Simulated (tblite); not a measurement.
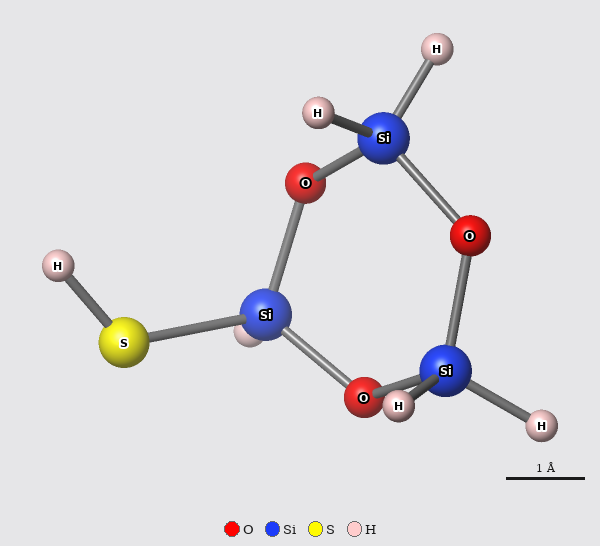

The structure as given in the input (ball-and-stick view, seen at a tilt). Bond lengths as drawn: H–S 1.37 Å, H–Si 1.40 to 1.45 Å, O–Si 1.75 to 1.78 Å and S–Si 2.15 Å.

**Geometry relaxation of Si$_{3}$H$_{6}$SO$_{3}$ (part 1 of 2)**

System: Si$_{3}$H$_{6}$SO$_{3}$.
Method: GFN2-xTB geometry optimisation, gas phase (tblite 0.8.0).

### The input
```
{"job": {"kind": "relax", "xc": "GFN2-xTB", "basis": "xTB"}, "charge": 0, "multiplicity": 1}
O     -0.927659     0.732174     0.044611
Si    -0.118086     0.607572    -1.513258
O      0.916563    -0.801896    -1.534115
Si     1.753582    -1.473367    -0.127627
O      0.776987    -1.210646     1.320350
Si    -0.237455     0.196538     1.600578
S      0.921846     1.788402     2.462358
H      0.707374     1.779961    -1.726234
H     -1.069692     0.534768    -2.533923
H      3.024984    -0.878426     0.026631
H      1.932036    -2.887564    -0.302424
H     -1.312467    -0.151404     2.462931
H      0.808288     3.108766     2.106853
```

The first line tells a small driver script what to run in tblite; the rest is the geometry in Å.

Launched with:
```bash
OMP_NUM_THREADS=1 python <driver script> task.json out
```

### Output
```
step      E/eV     max force
  0    -652.71283    3.557
  1    -653.41409    2.309
  2    -653.95966    1.499
  3    -654.07702    0.917
  4    -654.28055    0.830
  5    -654.32175    0.669
  6    -654.51262    1.028
  7    -654.56081    0.958
  8    -654.60640    0.355
  9    -654.61588    0.360
 10    -654.63857    0.419
 11    -654.65500    0.407
 12    -654.66827    0.274
 13    -654.67534    0.205
 14    -654.67963    0.154
 15    -654.68327    0.221
 16    -654.68737    0.214
 17    -654.69213    0.192
 18    -654.69735    0.243
 19    -654.70126    0.179
 20    -654.70371    0.155
 21    -654.70607    0.155
 22    -654.70946    0.190
 23    -654.71338    0.203
 24    -654.71647    0.153
 25    -654.71855    0.146
 26    -654.72090    0.169
 27    -654.72421    0.225
 28    -654.72749    0.206
 29    -654.72974    0.131
 30    -654.73126    0.109
 31    -654.73281    0.147
 32    -654.73499    0.176
 33    -654.73751    0.164
 34    -654.73930    0.099
 35    -654.74034    0.092
 36    -654.74163    0.124
 37    -654.74371    0.176
 38    -654.74641    0.184
 39    -654.74883    0.123
 40    -654.75021    0.082
 41    -654.75071    0.067
 42    -654.75096    0.064
 43    -654.75125    0.066
 44    -654.75167    0.063
 45    -654.75236    0.071
 46    -654.75324    0.080
 47    -654.75375    0.054
 48    -654.75394    0.029
 49    -654.75405    0.029
 50    -654.75421    0.043
 51    -654.75442    0.049
 52    -654.75461    0.037
 53    -654.75473    0.024
 54    -654.75481    0.025
 55    -654.75489    0.035
 56    -654.75501    0.038
 57    -654.75520    0.037
 58    -654.75547    0.047
 59    -654.75576    0.045
 60    -654.75598    0.036
 61    -654.75613    0.031
 62    -654.75631    0.033
 63    -654.75655    0.036
 64    -654.75692    0.050
 65    -654.75740    0.055
 66    -654.75791    0.056
 67    -654.75838    0.063
 68    -654.75870    0.048
 69    -654.75894    0.038
 70    -654.75914    0.031
 71    -654.75928    0.025
 72    -654.75936    0.021
 73    -654.75943    0.021
 74    -654.75950    0.026
 75    -654.75954    0.022
 76    -654.75958    0.014
 77    -654.75961    0.012
 78    -654.75962    0.010
 79    -654.75963    0.009
 80    -654.75964    0.010
 81    -654.75966    0.010
 82    -654.75968    0.010
 83    -654.75969    0.009
 84    -654.75970    0.009
 85    -654.75971    0.009
 86    -654.75972    0.009
 87    -654.75973    0.009
 88    -654.75974    0.011
 89    -654.75975    0.009
 90    -654.75976    0.008
```

### Trajectory as extended XYZ (Å, eV, eV/Å), 31 frames, from step=0 to step=90
```
13
Properties=species:S:1:pos:R:3:forces:R:3 step=0 energy=-652.71283
O    -0.9277    0.7322    0.0446    2.4740  -1.1360   0.1540
Si   -0.1181    0.6076   -1.5133    1.0570  -1.4980   2.8080
O     0.9166   -0.8019   -1.5341   -0.2760   1.0260   2.4890
Si    1.7536   -1.4734   -0.1276   -3.0040   0.9630  -0.2290
O     0.7770   -1.2106    1.3203   -0.2710   2.1860  -1.6890
Si   -0.2375    0.1965    1.6006    0.6310  -0.6480  -3.4410
S     0.9218    1.7884    2.4624    0.6500   0.2210   0.5000
H     0.7074    1.7800   -1.7262    0.2620   0.1140   0.2550
H    -1.0697    0.5348   -2.5339   -1.0200  -0.4570  -0.6840
H     3.0250   -0.8784    0.0266    0.7100   0.7760   0.1470
H     1.9320   -2.8876   -0.3024   -0.4510  -0.3260  -0.0500
H    -1.3125   -0.1514    2.4629   -0.2400  -0.2410   0.1190
H     0.8083    3.1088    2.1069   -0.5220  -0.9810  -0.3780
13
Properties=species:S:1:pos:R:3:forces:R:3 step=3 energy=-654.07702
O    -0.8040    0.6752    0.0439    0.1950   0.0010  -0.1520
Si   -0.0886    0.5572   -1.4264   -0.0920   0.4460  -0.7550
O     0.8967   -0.7507   -1.4063   -0.1230   0.0950   0.3550
Si    1.6586   -1.4346   -0.1276    0.7680  -0.1060   0.2010
O     0.7634   -1.0997    1.2247    0.0480   0.3120  -0.3800
Si   -0.2170    0.1803    1.4779    0.0510   0.5780   0.6600
S     0.9498    1.7788    2.4836    0.0650  -0.5210   0.0110
H     0.7144    1.7702   -1.7037   -0.0280  -0.3270   0.3530
H    -1.0915    0.5052   -2.5266    0.2700  -0.4150   0.7710
H     3.0228   -0.8491    0.0304   -0.6390   0.0970  -0.0240
H     1.8937   -2.8820   -0.3025   -0.6590   0.4400   0.0530
H    -1.2970   -0.1582    2.4392    0.5390  -0.0040  -0.7420
H     0.7750    3.0524    2.0803   -0.3960  -0.5980  -0.3510
13
Properties=species:S:1:pos:R:3:forces:R:3 step=6 energy=-654.51262
O    -0.7592    0.7139    0.0340   -0.0280   0.4970  -0.3180
Si   -0.0644    0.5684   -1.4447    0.1120   0.3290   0.3230
O     0.8957   -0.7320   -1.3552    0.0530   0.0300  -0.5390
Si    1.6893   -1.3985   -0.1108   -0.3460  -0.3120   0.4110
O     0.7796   -1.0147    1.1995    0.4450  -0.1650   0.0040
Si   -0.1486    0.2866    1.4629   -0.5560  -0.8450   0.1810
S     1.0016    1.7017    2.5096    0.4840   0.3280   0.2800
H     0.7594    1.7653   -1.6352   -0.0080  -0.1080   0.0100
H    -1.1080    0.3858   -2.4177   -0.1610  -0.2290   0.0180
H     2.9757   -0.7737    0.0370    0.3320   0.2330   0.0230
H     1.7280   -2.8449   -0.2959   -0.2590   0.2210   0.0740
H    -1.2390   -0.1854    2.3142    0.1290   0.0910  -0.3000
H     0.6663    2.8724    1.9892   -0.1970  -0.0700  -0.1680
13
Properties=species:S:1:pos:R:3:forces:R:3 step=9 energy=-654.61588
O    -0.7514    0.7775    0.0321    0.2990   0.1250   0.1570
Si   -0.0477    0.5837   -1.4350   -0.0070   0.0110  -0.0150
O     0.9097   -0.7296   -1.3807    0.0360   0.1250   0.0650
Si    1.6846   -1.3879   -0.0989    0.0890   0.0940  -0.2000
O     0.8140   -1.0001    1.2183    0.1070  -0.0780   0.0030
Si   -0.1409    0.2841    1.4528    0.0510  -0.1440   0.0940
S     1.0522    1.6923    2.5315   -0.0780  -0.0070  -0.2220
H     0.7870    1.7689   -1.6105   -0.0200  -0.0520  -0.0910
H    -1.1266    0.3169   -2.3688    0.0720  -0.0530   0.1270
H     2.9806   -0.7267    0.0411   -0.0670  -0.0890  -0.0450
H     1.6365   -2.8239   -0.2871   -0.1100   0.0600   0.0700
H    -1.2267   -0.1976    2.2525   -0.3170  -0.0690   0.0670
H     0.6051    2.7873    1.9393   -0.0550   0.0780  -0.0090
13
Properties=species:S:1:pos:R:3:forces:R:3 step=12 energy=-654.66827
O    -0.6808    0.8368    0.0621    0.1300  -0.1370   0.1930
Si   -0.0418    0.6002   -1.4236   -0.0390   0.0280   0.1200
O     0.9248   -0.7017   -1.3887    0.0360  -0.0050  -0.0210
Si    1.6936   -1.3712   -0.1241    0.0080  -0.0230   0.0730
O     0.8562   -1.0110    1.2255   -0.1800   0.0330   0.0330
Si   -0.1377    0.2386    1.4750    0.1030   0.1760   0.0840
S     1.0644    1.6907    2.4974   -0.1530  -0.0910  -0.1160
H     0.7973    1.7619   -1.6226    0.0800   0.1860  -0.1850
H    -1.1249    0.2704   -2.3201   -0.0760  -0.0170   0.0240
H     2.9790   -0.7200    0.0325    0.1540  -0.0310  -0.0690
H     1.5675   -2.8001   -0.2680   -0.0180  -0.1210  -0.0410
H    -1.2827   -0.2155    2.2294    0.0080  -0.0390  -0.0920
H     0.5614    2.7658    1.9120   -0.0520   0.0410  -0.0030
13
Properties=species:S:1:pos:R:3:forces:R:3 step=15 energy=-654.68327
O    -0.6509    0.8406    0.0831   -0.0560   0.0280  -0.0950
Si   -0.0410    0.6089   -1.4117    0.0920   0.0420  -0.0410
O     0.9321   -0.6928   -1.3898    0.0320   0.0310   0.0710
Si    1.6958   -1.3708   -0.1235   -0.0210  -0.0490   0.0630
O     0.8518   -1.0154    1.2279   -0.0120  -0.0750  -0.0110
Si   -0.1325    0.2350    1.4928   -0.0510  -0.0590   0.0170
S     1.0548    1.6889    2.4800    0.0790   0.1520   0.1390
H     0.8026    1.7748   -1.6467   -0.0710   0.0110  -0.1060
H    -1.1298    0.2605   -2.3038   -0.0070   0.0320   0.1130
H     2.9925   -0.7260    0.0223    0.0240  -0.0860  -0.0480
H     1.5517   -2.8042   -0.2669    0.0080   0.0050  -0.0280
H    -1.2973   -0.2234    2.2164    0.0460  -0.0300  -0.0600
H     0.5464    2.7690    1.9067   -0.0650  -0.0020  -0.0140
13
Properties=species:S:1:pos:R:3:forces:R:3 step=18 energy=-654.69735
O    -0.6289    0.8477    0.0929    0.0060   0.0850  -0.0210
Si   -0.0241    0.6246   -1.4054   -0.0180  -0.0780  -0.0650
O     0.9481   -0.6783   -1.3768    0.0610   0.0560   0.0850
Si    1.6963   -1.3792   -0.1105    0.0590   0.0120  -0.0990
O     0.8400   -1.0306    1.2326    0.0710  -0.0130   0.0640
Si   -0.1274    0.2326    1.5086    0.1220   0.0890  -0.1910
S     1.0559    1.7107    2.4877   -0.0620   0.0190   0.0380
H     0.7975    1.7955   -1.6944   -0.0790  -0.0410  -0.0230
H    -1.1384    0.2541   -2.2617    0.0450   0.0560   0.0990
H     3.0124   -0.7490    0.0019   -0.1300  -0.1460   0.0220
H     1.5333   -2.8102   -0.2727    0.0190   0.0320  -0.0060
H    -1.3031   -0.2403    2.1884   -0.0700  -0.0470   0.0790
H     0.5145    2.7673    1.8964   -0.0250  -0.0240   0.0170
13
Properties=species:S:1:pos:R:3:forces:R:3 step=21 energy=-654.70607
O    -0.6122    0.8648    0.0936    0.0390   0.0740   0.0130
Si   -0.0144    0.6291   -1.4053   -0.0300   0.0150   0.0340
O     0.9651   -0.6618   -1.3629    0.0470   0.0180  -0.0790
Si    1.6989   -1.3858   -0.1078   -0.0580  -0.0400   0.0420
O     0.8443   -1.0386    1.2393    0.0680   0.0880   0.0040
Si   -0.1164    0.2354    1.5035   -0.0360  -0.0210   0.0260
S     1.0493    1.7248    2.4968   -0.1150  -0.0790  -0.0150
H     0.7853    1.8026   -1.7261   -0.0230  -0.0030  -0.0130
H    -1.1425    0.2536   -2.2256   -0.0830  -0.0130  -0.0450
H     3.0141   -0.7780   -0.0070    0.0630  -0.0550   0.0660
H     1.5215   -2.8104   -0.2771    0.0010  -0.0520  -0.0190
H    -1.3067   -0.2531    2.1744    0.1410   0.0550  -0.0340
H     0.4900    2.7624    1.8910   -0.0140   0.0120   0.0230
13
Properties=species:S:1:pos:R:3:forces:R:3 step=24 energy=-654.71647
O    -0.5804    0.9055    0.0988    0.0250  -0.0180  -0.0320
Si   -0.0092    0.6346   -1.4026   -0.0140   0.0490  -0.0560
O     0.9989   -0.6343   -1.3569   -0.0440  -0.0110  -0.0310
Si    1.6951   -1.3999   -0.1035    0.0220  -0.0160  -0.0210
O     0.8660   -1.0318    1.2520    0.0260   0.0540  -0.0910
Si   -0.1035    0.2382    1.4941   -0.0740  -0.0350   0.1010
S     1.0156    1.7298    2.5077    0.0250   0.0640   0.1090
H     0.7626    1.8107   -1.7722    0.0050   0.0060  -0.0020
H    -1.1630    0.2510   -2.1833   -0.0690  -0.0600  -0.0590
H     3.0253   -0.8338   -0.0037    0.1300  -0.0210   0.0770
H     1.5049   -2.8212   -0.2868   -0.0570  -0.0430  -0.0130
H    -1.2895   -0.2619    2.1538    0.0310   0.0100  -0.0080
H     0.4535    2.7578    1.8893   -0.0070   0.0220   0.0260
13
Properties=species:S:1:pos:R:3:forces:R:3 step=27 energy=-654.72421
O    -0.5550    0.9253    0.0997    0.0000  -0.0460   0.0170
Si   -0.0113    0.6417   -1.4104   -0.0400  -0.0900  -0.0280
O     1.0132   -0.6188   -1.3562   -0.0320  -0.0270   0.0180
Si    1.6992   -1.4106   -0.1078    0.1070   0.0570  -0.1220
O     0.8825   -1.0159    1.2457    0.0000   0.0020  -0.0180
Si   -0.1002    0.2413    1.4976    0.1600   0.1240  -0.0990
S     0.9929    1.7415    2.5321   -0.0120   0.0550   0.0750
H     0.7480    1.8173   -1.8026    0.0050   0.0090  -0.0130
H    -1.1855    0.2419   -2.1669    0.0660  -0.0270   0.0140
H     3.0506   -0.8772    0.0122   -0.0410  -0.0730   0.0230
H     1.4872   -2.8345   -0.2958   -0.0590   0.0830   0.0010
H    -1.2766   -0.2672    2.1437   -0.1700  -0.0750   0.0850
H     0.4313    2.7600    1.8952    0.0160   0.0060   0.0470
13
Properties=species:S:1:pos:R:3:forces:R:3 step=30 energy=-654.73126
O    -0.5361    0.9378    0.0965   -0.0250  -0.0240   0.0160
Si   -0.0176    0.6396   -1.4205    0.0310  -0.0210   0.0580
O     1.0199   -0.6105   -1.3584    0.0180  -0.0400  -0.0590
Si    1.7106   -1.4145   -0.1221   -0.0440   0.0450   0.0230
O     0.9017   -0.9973    1.2329    0.0030   0.0070   0.0120
Si   -0.0884    0.2521    1.4958   -0.0050  -0.0170   0.0190
S     0.9717    1.7563    2.5655   -0.0440  -0.0170   0.0140
H     0.7343    1.8191   -1.8248   -0.0240  -0.0350  -0.0190
H    -1.1993    0.2292   -2.1582    0.0660  -0.0370   0.0080
H     3.0706   -0.9215    0.0331   -0.0080  -0.0280  -0.0470
H     1.4654   -2.8352   -0.3039   -0.0450   0.0980  -0.0140
H    -1.2735   -0.2743    2.1425    0.0610   0.0280  -0.0550
H     0.4171    2.7642    1.9082    0.0160   0.0400   0.0460
13
Properties=species:S:1:pos:R:3:forces:R:3 step=33 energy=-654.73751
O    -0.5101    0.9580    0.1012    0.0060  -0.0220  -0.0430
Si   -0.0131    0.6357   -1.4170    0.0260   0.0650  -0.0130
O     1.0399   -0.6011   -1.3695    0.0100   0.0280  -0.0340
Si    1.7148   -1.4097   -0.1318   -0.0600  -0.0330   0.0740
O     0.9264   -0.9801    1.2300    0.0240   0.0330   0.0280
Si   -0.0701    0.2608    1.4959   -0.1290  -0.0590   0.0820
S     0.9377    1.7701    2.6011   -0.0050   0.0040   0.0200
H     0.7125    1.8165   -1.8645   -0.0150  -0.0450   0.0140
H    -1.2004    0.2028   -2.1275    0.0120  -0.0560  -0.0190
H     3.0890   -0.9814    0.0381    0.0690   0.0550  -0.0660
H     1.4209   -2.8147   -0.3158   -0.0530  -0.0530  -0.0300
H    -1.2629   -0.2828    2.1204    0.0950   0.0400  -0.0640
H     0.3915    2.7709    1.9262    0.0180   0.0440   0.0500
13
Properties=species:S:1:pos:R:3:forces:R:3 step=36 energy=-654.74163
O    -0.4906    0.9662    0.1032   -0.0010   0.0050  -0.0100
Si   -0.0081    0.6367   -1.4164   -0.0200  -0.0530  -0.0440
O     1.0544   -0.5929   -1.3784    0.0420   0.0260   0.0820
Si    1.7148   -1.4076   -0.1337    0.0270  -0.0400  -0.0170
O     0.9442   -0.9637    1.2324    0.0420   0.0250   0.0410
Si   -0.0653    0.2653    1.5017    0.0570   0.0590  -0.0690
S     0.9149    1.7790    2.6269   -0.0090  -0.0020   0.0110
H     0.6996    1.8120   -1.8893    0.0270   0.0370   0.0030
H    -1.1966    0.1748   -2.1081    0.0040  -0.0320  -0.0200
H     3.1059   -1.0132    0.0307   -0.0580   0.0320  -0.0740
H     1.3799   -2.8038   -0.3267   -0.0290  -0.0390  -0.0070
H    -1.2533   -0.2877    2.0997   -0.1020  -0.0480   0.0520
H     0.3764    2.7798    1.9449    0.0200   0.0300   0.0520
13
Properties=species:S:1:pos:R:3:forces:R:3 step=39 energy=-654.74883
O    -0.4718    0.9709    0.0955   -0.0390   0.0440   0.0290
Si   -0.0029    0.6289   -1.4257    0.0110  -0.0610   0.0130
O     1.0815   -0.5771   -1.3747    0.0310  -0.0260   0.0590
Si    1.7126   -1.4155   -0.1305    0.0490   0.0040  -0.0160
O     0.9798   -0.9320    1.2459    0.0230   0.0000  -0.0480
Si   -0.0616    0.2771    1.5006    0.1030   0.0250  -0.0480
S     0.8841    1.7876    2.6647   -0.0160  -0.0440  -0.0040
H     0.6879    1.8059   -1.9122    0.0240   0.0720  -0.0250
H    -1.1841    0.1253   -2.0969   -0.0390  -0.0140  -0.0430
H     3.1150   -1.0359   -0.0064   -0.1110  -0.0450  -0.0290
H     1.3173   -2.7986   -0.3444    0.0240   0.0530   0.0630
H    -1.2520   -0.2978    2.0801   -0.0570  -0.0230   0.0270
H     0.3706    2.8061    1.9908   -0.0050   0.0150   0.0220
```

Time and hardware: the GFN2-xTB geometry optimisation behind this (13 atoms in its input) took 3.4 s of wall time on one thread of Arm Neoverse V1. The host was shared, so the time is rough.
